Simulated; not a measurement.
## The 1T-GeSe2 monolayer between two gates

How does the 1T-GeSe2 monolayer take up charge from its gate?

Program: an electronic-structure code. Level of theory: plane-wave DFT, PBE-D3(BJ), built-in PAW. Results are calculated unless marked as measured.

## (1) Starting point

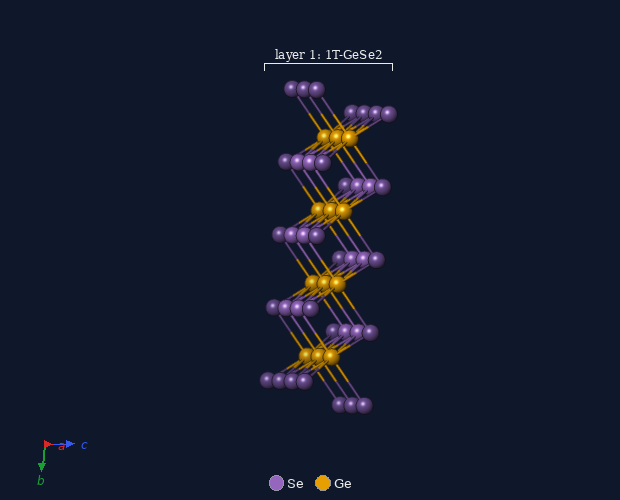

The starting structure, seen from the side, with the c axis across the page (selenium purple, germanium orange). 2×3×1 cells are drawn. Some periodic images of atoms are drawn too.

The cell holds 3 atoms: 2 Se and 1 Ge. Its edges and angles: a = 3.289 Å, b = 3.289 Å, c = 36.196 Å, α = 90.0°, β = 90.0°, γ = 120.0°. Vacuum lies along c.

## (2) Relaxing the slab

The starting cell is a guess, so the in-plane lattice and the atoms are relaxed first, with the slab cut off from its images along the normal.

File input.yaml:

```yaml
crystal:
  lattice:
    - [3.28874, 0.0, 0.0]
    - [-1.64437, 2.8481323864, 0.0]
    - [0.0, 0.0, 36.1959427854]
  atoms:
    - { symbol: Se, position: [0.6666666667, 0.3333333333, 0.4641404176] }
    - { symbol: Ge, position: [0.0, 0.0, 0.5] }
    - { symbol: Se, position: [0.3333333333, 0.6666666667, 0.5358595824] }
  periodic: [true, true, false]
kpoints:
  mp_grid: { grid: [12, 12, 1] }
hamiltonian:
  xc: pbe
  dispersion: d3bj
scf:
  occupations: { method: fermi_dirac, width: 0.05 }
  convergence: { dr2_threshold: 1.0e-09 }
relax:
  f_tol: 0.004
  max_steps: 90
  cell: {}
output:
  write_potential: true
  write_density: true
  volumetric_format: npy
```

Run with:

```
$ dft run input.yaml --threads 4 --pin off --max-ram 12288MiB --backend cpu --events-out ev --progress --plain --runs-dir out
```

Numbers of over 12 decimals in the logs are rounded to 6 here.

Log:

```text
Warning: relax.cell: scf.convergence.dr2_threshold = 1e-9 eV is looser than the 1.89086227033e-10 eV advised for a relaxation that steers and ends on the stress (1e-10 eV for each atom of the cell: 3, times the square of relax.cell.stress_2d_tol = 0.05 N/m over 12.6 Å (the atoms' height at the walk's start and 5 Å past either face), 3.970e-2 GPa, over a crystal's default 0.05). What an SCF threshold leaves in a stress goes as its square root, and in the free energy as the threshold itself, and one threshold admits the most on a small cell: [figures from the program's tests cut] Set scf.convergence.dr2_threshold to 1.89086227033e-10 eV or tighter. [rest of the remark cut]
Engine: dft, aarch64-unknown-linux-gnu
Pseudopotentials: kind: paw
Pseudopotential: Se, paw, valence charge 16, recommended cutoff 420 eV (normal), Se.paw
Pseudopotential: Ge, paw, valence charge 14, recommended cutoff 420 eV (normal), Ge.paw
Functional definition: PBE
  parameter kappa = 0.804
  parameter beta = 0.066725
  exchange = pbe_x(kappa = kappa, mu = beta*pi^2/3)
  correlation = pbe_c(beta = beta)
Crystal: 3 atoms, lattice volume = 339.039 Å³
Basis set: ecut = 420 eV, 6757 PW (Γ), exchange–correlation on 48×48×486 points (8 copies of the dense FFT grid, shifted against one another)
Bands: 28, of which v1, the nominal top of the filled ones, is band 23 counted from 1 (22 counted from 0)
Symmetry: 12 space group operations
Space group: P-3m1 (ITA 164), of the structure as read, at distance tolerance 7.0e-5 Å
k-points: 19 of 144
Non-local potential: Se, projectors of the file, l = 0: 2, l = 1: 2, l = 2: 3, l = 3: 1
Non-local potential: Ge, projectors of the file, l = 0: 2, l = 1: 2, l = 2: 3, l = 3: 1
PAW form: soft (Blöchl's): semilocal exchange-correlation on the pseudo side does not see the compensation charge
PAW one-centre angular grid: Se, 590 points (default); XC on 64 Gauss nodes
PAW one-centre angular grid: Ge, 590 points (default); XC on 64 Gauss nodes
Initial density: superposition of atomic densities (neutral atoms: chi_scale 0, normalization atom), corrected by the library's trained network
Initial wavefunctions: pseudopotential atomic-orbital guess
Functional: x = pbe(κ = 0.804, μ = 0.219515), c = pbe(β = 0.066725)
SCF iter   1: F=—  HF=-15232.172253 eV  |F-HF|=—  |Δ(HF+E_count)|=         —  Δρ=1.28e-3  dr2=1.61e-2  ethr=1.77e-3  ⟨swp⟩=14.8  Hψ=3929  notcnv=0
preconditioner: auto → LDOS  [insulator: Δε(μ)=0.226 eV  Ē_g=11.761 eV  σ=0.050 eV  W_gap=0.54  n_scr=22 (ndim 8)  ℏωp=8.1 eV  f_vac=0.820  D(μ)=0.61/eV (n_scr^D=6)  ε∞_Penn≈1.5  β→1.0]
SCF iter   2: F=—  HF=-15232.180316 eV  |F-HF|=—  |Δ(HF+E_count)|=   8.06e-3  Δρ=1.30e-3  dr2=2.72e-2  ethr=3.50e-5  ⟨swp⟩=4.7  Hψ=1653  notcnv=0  defer=14
SCF iter   3: F=—  HF=-15232.173552 eV  |F-HF|=—  |Δ(HF+E_count)|=   6.76e-3  Δρ=2.57e-4  dr2=5.36e-4  ethr=3.50e-5  ⟨swp⟩=4.2  Hψ=1166  notcnv=0  defer=14
SCF iter   4: F=—  HF=-15232.173421 eV  |F-HF|=—  |Δ(HF+E_count)|=   1.32e-4  Δρ=3.32e-5  dr2=5.05e-6  ethr=1.17e-6  ⟨swp⟩=3.9  Hψ=1218  notcnv=0  defer=14
SCF iter   5: F=—  HF=-15232.173403 eV  |F-HF|=—  |Δ(HF+E_count)|=   1.74e-5  Δρ=1.15e-5  dr2=4.13e-7  ethr=1.10e-8  ⟨swp⟩=3.5  Hψ=1229  notcnv=0  defer=14
SCF iter   6: F=—  HF=-15232.173431 eV  |F-HF|=—  |Δ(HF+E_count)|=   2.75e-5  Δρ=3.33e-6  dr2=3.21e-8  ethr=8.97e-10  ⟨swp⟩=3.4  Hψ=1197  notcnv=0  defer=13
SCF iter   7: F=—  HF=-15232.173431 eV  |F-HF|=—  |Δ(HF+E_count)|=   5.09e-8  Δρ=9.55e-7  dr2=2.56e-9  ethr=6.98e-11  ⟨swp⟩=3.6  Hψ=1253  notcnv=0  defer=13
SCF iter   8: F=-15232.173431 eV  HF=-15232.173431 eV  |F-HF|=2.22e-9  |Δ(HF+E_count)|=   9.76e-9  Δρ=3.02e-7  dr2=2.19e-10  ethr=2.17e-12  ⟨swp⟩=12.1  Hψ=4006  notcnv=0
SCF 1 converged in 8 iterations: F = -15232.173431 eV  dr2 = 2.19e-10
  greatest PAW one-centre occupation: 1.000 electrons in one spin orbital (limit 2), on the Se atom at site 2 (counted from 0), in its partial waves of l = 2
relax step   1: F+E_penalty+E_count = -15232.17343086 eV  Δ(F+E_penalty+E_count) = +0.000e0 eV  max|allowed force component| = 5.568e0 eV/Å  Δτ_max = 0.0000 Å  P = +24.330 N/m  Ω = 339.039 Å³  fix = [c, alpha, beta]  reactions: c +0.000 N/m  (8 SCF iters, accepted)
Crystal: 3 atoms, lattice volume = 346.920 Å³
Basis set: ecut = 420 eV, 6901 PW (Γ), exchange–correlation on 48×48×486 points (8 copies of the dense FFT grid, shifted against one another)
Initial density: handed on by an earlier stage of this run
Initial wavefunctions: those handed on with the density
iter 1 solved again at ethr=1.69e-4 eV; its pass at ethr=3.10e-3 eV (dr2=7.78e-2 eV) is discarded
SCF iter   1: F=—  HF=-15233.735916 eV  |F-HF|=—  |Δ(HF+E_count)|=         —  Δρ=5.33e-3  dr2=7.88e-2  ethr=1.69e-4  ⟨swp⟩=2.9  Hψ=3621  notcnv=0
preconditioner: auto → LDOS  [metal: Δε(μ)=0.085 eV  Ē_g=10.908 eV  σ=0.050 eV  W_gap=0.38  n_scr=22 (ndim 8)  ℏωp=8.0 eV  f_vac=0.809  D(μ)=1.03/eV (n_scr^D=8)  β→1.0]
SCF iter   2: F=—  HF=-15233.723947 eV  |F-HF|=—  |Δ(HF+E_count)|=   1.20e-2  Δρ=1.58e-3  dr2=8.04e-3  ethr=1.69e-4  ⟨swp⟩=3.6  Hψ=1316  notcnv=0
SCF iter   3: F=—  HF=-15233.720071 eV  |F-HF|=—  |Δ(HF+E_count)|=   3.88e-3  Δρ=3.51e-4  dr2=4.24e-4  ethr=1.75e-5  ⟨swp⟩=3.1  Hψ=1264  notcnv=0  defer=1
SCF iter   4: F=—  HF=-15233.719667 eV  |F-HF|=—  |Δ(HF+E_count)|=   4.04e-4  Δρ=7.73e-5  dr2=2.28e-5  ethr=9.21e-7  ⟨swp⟩=3.1  Hψ=1223  notcnv=0  defer=1
SCF iter   5: F=—  HF=-15233.719680 eV  |F-HF|=—  |Δ(HF+E_count)|=   1.25e-5  Δρ=2.63e-5  dr2=4.79e-6  ethr=4.95e-8  ⟨swp⟩=3.1  Hψ=1188  notcnv=0  defer=1
SCF iter   6: F=—  HF=-15233.719681 eV  |F-HF|=—  |Δ(HF+E_count)|=   8.18e-7  Δρ=9.04e-6  dr2=4.03e-7  ethr=1.04e-8  ⟨swp⟩=3.5  Hψ=1124  notcnv=0  defer=1
SCF iter   7: F=—  HF=-15233.719704 eV  |F-HF|=—  |Δ(HF+E_count)|=   2.30e-5  Δρ=3.37e-6  dr2=3.29e-8  ethr=8.77e-10  ⟨swp⟩=3.4  Hψ=885  notcnv=0  defer=1
SCF iter   8: F=—  HF=-15233.719704 eV  |F-HF|=—  |Δ(HF+E_count)|=   6.25e-8  Δρ=9.03e-7  dr2=1.88e-9  ethr=7.15e-11  ⟨swp⟩=3.7  Hψ=1285  notcnv=0  defer=1
SCF iter   9: F=-15233.719704 eV  HF=-15233.719704 eV  |F-HF|=7.02e-10  |Δ(HF+E_count)|=   6.92e-9  Δρ=1.43e-7  dr2=4.15e-11  ethr=2.17e-12  ⟨swp⟩=10.7  Hψ=3527  notcnv=0
SCF 2 converged in 9 iterations: F = -15233.719704 eV  dr2 = 4.15e-11
relax step   2: F+E_penalty+E_count = -15233.71970368 eV  Δ(F+E_penalty+E_count) = -1.546e0 eV  max|allowed force component| = 1.406e0 eV/Å  Δτ_max = 0.1953 Å  P = +12.406 N/m  Ω = 346.920 Å³  energy of the carried Pulay correction = -2.793e-4 eV  fix = [c, alpha, beta]  reactions: c +0.000 N/m  (9 SCF iters, accepted)
[...]
SCF iter   7: F=—  HF=-15234.187979 eV  |F-HF|=—  |Δ(HF+E_count)|=   2.23e-7  Δρ=9.82e-7  dr2=3.21e-9  ethr=1.41e-10  ⟨swp⟩=3.1  Hψ=1071  notcnv=0  defer=1
SCF iter   8: F=-15234.187979 eV  HF=-15234.187979 eV  |F-HF|=2.35e-9  |Δ(HF+E_count)|=   1.57e-8  Δρ=2.91e-7  dr2=3.66e-10  ethr=2.17e-12  ⟨swp⟩=11.2  Hψ=3897  notcnv=0
SCF 3 converged in 8 iterations: F = -15234.187979 eV  dr2 = 3.66e-10
relax step   3: F+E_penalty+E_count = -15234.18797884 eV  Δ(F+E_penalty+E_count) = -4.683e-1 eV  max|allowed force component| = 6.140e-1 eV/Å  Δτ_max = 0.0028 Å  P = +3.984 N/m  Ω = 381.157 Å³  energy of the carried Pulay correction = -1.422e-3 eV  fix = [c, alpha, beta]  reactions: c +0.000 N/m  (8 SCF iters, accepted)
[...]
relax step   4: F+E_penalty+E_count = -15234.26709582 eV  Δ(F+E_penalty+E_count) = -7.912e-2 eV  max|allowed force component| = 1.513e-1 eV/Å  Δτ_max = 0.0175 Å  P = +0.910 N/m  Ω = 397.311 Å³  energy of the carried Pulay correction = -1.924e-3 eV  fix = [c, alpha, beta]  reactions: c +0.000 N/m  (8 SCF iters, accepted)
[...]
relax step   5: F+E_penalty+E_count = -15234.27221185 eV  Δ(F+E_penalty+E_count) = -5.116e-3 eV  max|allowed force component| = 1.976e-2 eV/Å  Δτ_max = 0.0062 Å  P = +0.098 N/m  Ω = 402.209 Å³  energy of the carried Pulay correction = -2.072e-3 eV  fix = [c, alpha, beta]  reactions: c +0.000 N/m  (7 SCF iters, accepted)
[...]
relax step   6: F+E_penalty+E_count = -15234.27226015 eV  Δ(F+E_penalty+E_count) = -4.830e-5 eV  max|allowed force component| = 9.113e-3 eV/Å  Δτ_max = 0.0023 Å  P = +0.013 N/m  Ω = 402.572 Å³  energy of the carried Pulay correction = -2.083e-3 eV  fix = [c, alpha, beta]  reactions: c +0.000 N/m  (5 SCF iters, accepted)
[...]
relax step   7: F+E_penalty+E_count = -15234.27226772 eV  Δ(F+E_penalty+E_count) = -7.572e-6 eV  max|allowed force component| = 7.947e-4 eV/Å  Δτ_max = 0.0010 Å  P = +0.006 N/m  Ω = 402.725 Å³  energy of the carried Pulay correction = -2.088e-3 eV  fix = [c, alpha, beta]  reactions: c +0.000 N/m  (5 SCF iters, accepted)
[...]
relax step   8: F+E_penalty+E_count = -15234.27604020 eV  Δ(F+E_penalty+E_count) = -3.772e-3 eV  max|allowed force component| = 2.122e-3 eV/Å  Δτ_max = 0.0000 Å  P = +0.087 N/m  Ω = 402.725 Å³  fix = [c, alpha, beta]  reactions: c +0.000 N/m  stress off target by 8.69e-2 N/m on what of the cell is left free  SCF on the basis re-selected at this cell (its energy is not comparable with the rows above)  (7 SCF iters)
[...]
relax step   9: F+E_penalty+E_count = -15234.27608482 eV  Δ(F+E_penalty+E_count) = -4.462e-5 eV  max|allowed force component| = 2.455e-4 eV/Å  Δτ_max = 0.0010 Å  P = +0.010 N/m  Ω = 403.407 Å³  energy of the carried Pulay correction = -1.442e-5 eV  fix = [c, alpha, beta]  reactions: c +0.000 N/m  (5 SCF iters, accepted)
iter 1 solved again at ethr=8.98e-7 eV; its pass at ethr=3.10e-3 eV (dr2=4.13e-4 eV) is discarded
SCF iter   1: F=—  HF=-15234.273954 eV  |F-HF|=—  |Δ(HF+E_count)|=         —  Δρ=6.16e-5  dr2=3.24e-7  ethr=8.98e-7  ⟨swp⟩=4.7  Hψ=4951  notcnv=0
eigensolver tolerance schedule: the retry pair's looser diagonalisation over-reported the residual by 1272.14 of it (diagonalisation noise at 0.58 of the residual, at the tolerance the schedule requests for it); recorded, not acted on — ethr = c·dr2/N_el stays at c = 1.0e-1
preconditioner: auto → LDOS  [metal: Δε(μ)=0.080 eV  Ē_g=10.034 eV  σ=0.050 eV  W_gap=0.38  n_scr=20 (ndim 8)  ℏωp=7.4 eV  f_vac=0.810  D(μ)=1.24/eV (n_scr^D=8)  β→1.0]
SCF iter   2: F=—  HF=-15234.276100 eV  |F-HF|=—  |Δ(HF+E_count)|=   2.15e-3  Δρ=2.07e-6  dr2=1.95e-8  ethr=7.05e-10  ⟨swp⟩=4.5  Hψ=1446  notcnv=0
SCF iter   3: F=—  HF=-15234.276100 eV  |F-HF|=—  |Δ(HF+E_count)|=   2.51e-7  Δρ=1.23e-6  dr2=9.48e-9  ethr=4.24e-11  ⟨swp⟩=3.6  Hψ=1154  notcnv=0
SCF iter   4: F=-15234.276101 eV  HF=-15234.276100 eV  |F-HF|=1.77e-7  |Δ(HF+E_count)|=   2.61e-7  Δρ=3.19e-7  dr2=2.84e-10  ethr=2.17e-12  ⟨swp⟩=15.1  Hψ=4427  notcnv=0
SCF 10 converged in 4 iterations: F = -15234.276101 eV  dr2 = 2.84e-10
relax step  10: F+E_penalty+E_count = -15234.27610052 eV  Δ(F+E_penalty+E_count) = -1.570e-5 eV  max|allowed force component| = 2.359e-4 eV/Å  Δτ_max = 0.0000 Å  P = +0.010 N/m  Ω = 403.407 Å³  fix = [c, alpha, beta]  reactions: c +0.000 N/m  stress off target by 9.96e-3 N/m on what of the cell is left free  SCF on the basis re-selected at this cell (its energy is not comparable with the rows above)  (4 SCF iters)
basis re-selected at this cell: Δ(F+E_penalty+E_count) = -1.570e-5 eV, ΔP = -0.000 N/m vs the last step (what re-selecting the basis moved, of the pressure what is left beyond the Pulay correction that the steps carried, after the strain that the cell walked since its last selection, with what the two solves' SCF thresholds leave and, on support functions, any second-order correction that the steps lacked; it is no m [...]
WARN: The input density's exchange-correlation potential varies sharply where the density is thin. Do not read a vacuum level from v_tot or v_xc, or from such a field of the output density. On a cell that repeats whose density bears no net charge and no dipole along the vacuum's axis use v_es (v_loc + v_h of the components); under efield.dipole_correction with no amplitude use v_es + v_field, which holds any external [...]
SCF converged after 4 iterations
Free energy (F): -15234.276101 eV
Harris-Foulkes:  -15234.276100 eV  (|F-HF|=1.77e-7)
Internal energy: -15234.266657 eV  (E = F + TS)
E sigma→0 (E₀):  -15234.271379 eV
Entropy (-TS):   -0.009443 eV (-3.148 meV/atom)
Fermi energy:    -5.511675 eV
--- Per-component energies (eV) ---
  E_band       = -1536.639918
  E_kinetic    = 347.849058
  E_local      = -135699.586555  (includes V_loc(G=0)·N_el)
  E_nonlocal   = -771.591448
  E_hartree    = 67362.085892
  E_xc         = -283.245098
  E_vxc        = -260.045637  (∫ρ·V_xc dr)
  E_paw        = -5843.947372  (= ΣΔE_a)
  E_vpaw       = 122.564631  (= ΣTr[D̂ρ^β])
  E_aug_tail   = -0.000872  (compensation charges beyond the density's cutoff)
  E_ewald      = 59654.932902
  E_disp       = -0.763163  (pairwise vdW)
  E_smearing   = -0.009443  (= −TS)
  E_closure    = 0.000000  (closes the sum)
  Σ components = -15234.276101   (vs F -15234.276101, Δ=0.00e0)
--- Forces (eV/Å), atoms counted from 1 ---
  atom   1  Se     0.00000000    -0.00000000    -0.00023588
  atom   2  Ge    -0.00000000     0.00000000     0.00000000
  atom   3  Se     0.00000000     0.00000000     0.00023588
  max |Σ_I F_I| component: 1.05e-30 eV/Å
--- 2D stress c σ (N/m, compression-positive) ---
        0.009963      -0.000000      -0.000000
       -0.000000       0.009963      -0.000000
       -0.000000      -0.000000       0.000000
  P = ½ c Tr σ = 0.0100 N/m
--- Band table (eV; the first three rows and the last of 19) ---
  k-point 0: bands = [... 19 lower, -6.1021, -6.1021, -5.6584, -5.6584, -4.2890, -2.2830, -1.4135, -1.4135, ... 1 higher]
  k-point 1: bands = [... 19 lower, -6.9870, -6.4331, -6.1240, -5.5433, -3.7683, -1.8992, -1.4204, -1.2366, ... 1 higher]
  k-point 2: bands = [... 19 lower, -7.2341, -6.9781, -6.9294, -5.5485, -3.6383, -1.8288, -0.8155, -0.5173, ... 1 higher]
  k-point 18: bands = [... 19 lower, -10.0017, -9.6853, -6.8317, -6.8317, -4.4357, -0.5081, -0.5081, 0.5592, ... 1 higher]
  the weakly bound empty levels are not read free of the cell's end (no_gap_told)
--- Relaxed structure (8 steps of the walk, 8 accepted, 2 SCFs on fresh bases) ---
  F+E_penalty+E_count = -15234.27610052 eV   max|allowed force component| = 2.359e-4 eV/Å   (the final SCF, on the basis selected at the relaxed cell)
  cell:  # Å, volume = 403.4073 Å³
    - [3.587374, 0, 0]
    - [-1.793687, 3.106757, 0]
    - [0, 0, 36.1959427854]
  atoms:
    - { symbol: Se, position: [0.666667, 0.333333, 0.458006] }
    - { symbol: Ge, position: [0, 0, 0.5] }
    - { symbol: Se, position: [0.333333, 0.666667, 0.541994] }
```

It took 31 s on 4 threads of Arm Neoverse V1, shared host; peak memory 0.8 GiB; 2 min of CPU time.

The steps of the relaxation:

```
step  energy less that of the first step (eV)  largest force component (eV/Å)  volume (Å³)
   1                                   0.0000                          5.5677       339.04
   2                                  -1.5463                          1.4063       346.92
   3                                  -2.0145                          0.6140       381.16
   4                                  -2.0937                          0.1513       397.31
   5                                  -2.0988                          0.0198       402.21
   6                                  -2.0988                          0.0091       402.57
   7                                  -2.0988                          0.0008       402.72
  8*                                  -2.1026                          0.0021       402.72
   9                                  -2.1027                          0.0002       403.41
 10*                                  -2.1027                          0.0002       403.41
```

Relaxation steps marked * repeat the geometry before them on a plane-wave basis chosen anew for their cell, so energy and pressure can jump there.

The run keeps the 12 symmetry operations that it works with, so distortions that break them were not tested.

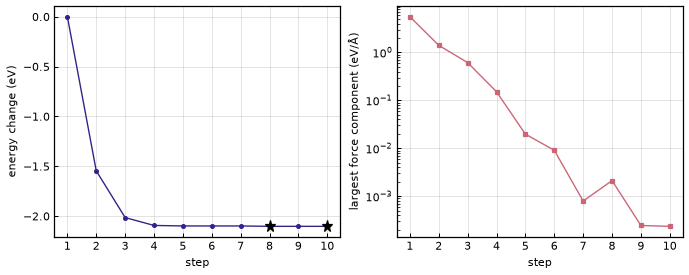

Energy and largest force along the relaxation. Stars mark steps on a basis chosen anew.

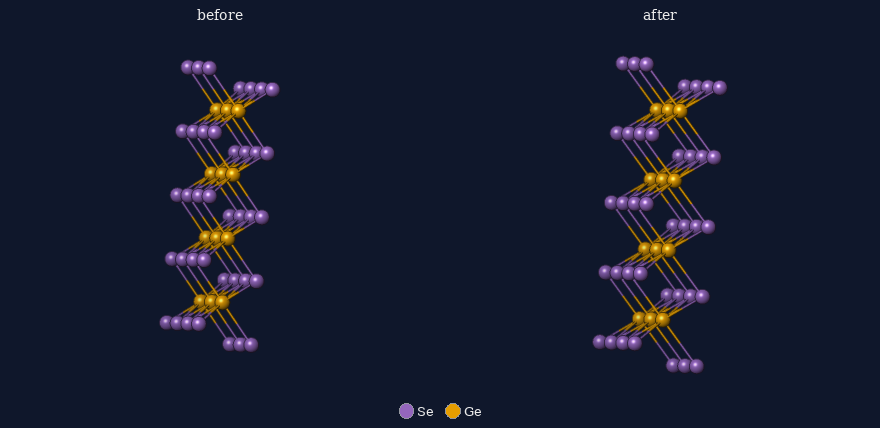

Before and after, at one scale.

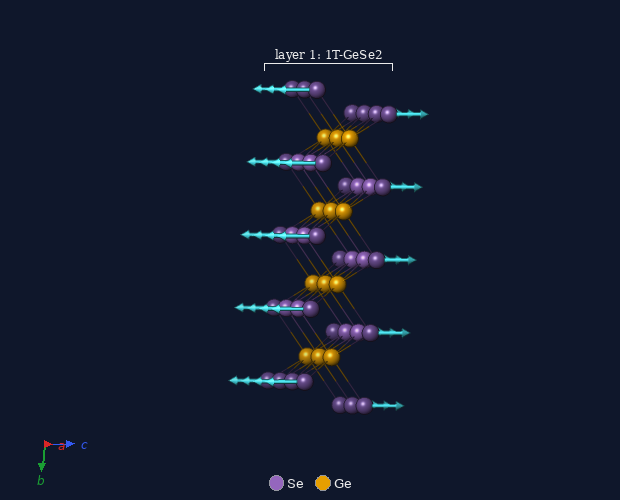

Displacements in the relaxation, exaggerated, measured against the changing cell; the longest in the cell stands for 0.22 Å. 2×3×1 cells are drawn. Some periodic images of atoms are drawn too.

```
cell as run  before  after  change
      a (Å)   3.289  3.587  +9.1 %
      b (Å)   3.289  3.587  +9.1 %
```

The atoms that moved most (Å, along periodic axes as changes of fractional coordinates times the final cell, across vacuum about the mean position):

```
atom     dx     dy      dz  length
 Se3  0.000  0.000   0.222   0.222
 Se1  0.000  0.000  -0.222   0.222
```

The relaxed structure:

```xyz
3
Lattice="3.5874 0.0000 0.0000 -1.7937 3.1068 0.0000 0.0000 0.0000 36.1959" Properties=species:S:1:pos:R:3
Se    1.7937    1.0356   16.5779
Ge    0.0000    0.0000   18.0980
Se    0.0000    2.0712   19.6180
```

Numbers from this step:

```
energy at zero smearing : -15234.2714 eV
```

The lattice constant a goes from 3.289 to 3.587 Å.

(Part 1 of 3 ends here.)

[Logs are printed without paths, hosts, clocks, repeated set-up lines and the standing remarks that a program may print on its own settings, such as how far it seeks lower states.]

[Hosts, paths, dates, database ids (printed as entryN), source tags and the programs' standing remarks are cut or masked in the printed files.]

[Maps of the electrostatic potential energy from the program leave out the sawtooth potential of an applied field or a dipole correction, so their vacuum need not be flat; planar profiles and work functions include it.]
